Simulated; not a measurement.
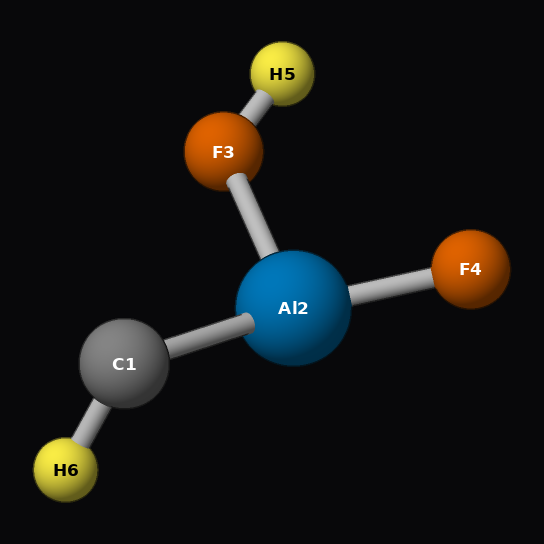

The questions are on Mulliken charges. State: charge +1, singlet. The geometry was computed by an optimisation with PBE-D4/def2-SVP. No frequency run is at hand to confirm it as a minimum. Level of theory: RKS PBE-D4/def2-SVP.

> Which atom carries the highest charge (most positive or least negative)?

Al2 (0.93 e).

> And the lowest?

F4 (−0.27 e).

Give the Mulliken charges atom by atom.

```json
{"atom": "C1", "value (e)": "−0.08"}
{"atom": "Al2", "value (e)": "0.93"}
{"atom": "F3", "value (e)": "−0.11"}
{"atom": "F4", "value (e)": "−0.27"}
{"atom": "H5", "value (e)": "0.35"}
{"atom": "H6", "value (e)": "0.18"}
```

Mulliken values depend strongly on the basis set and can even reverse the polarity of a bond.

The run behind this (6 atoms in its input) took 15 s (wall time) on 2 threads of Arm Neoverse V1. The host was shared, so the time is rough. The program was a development build.
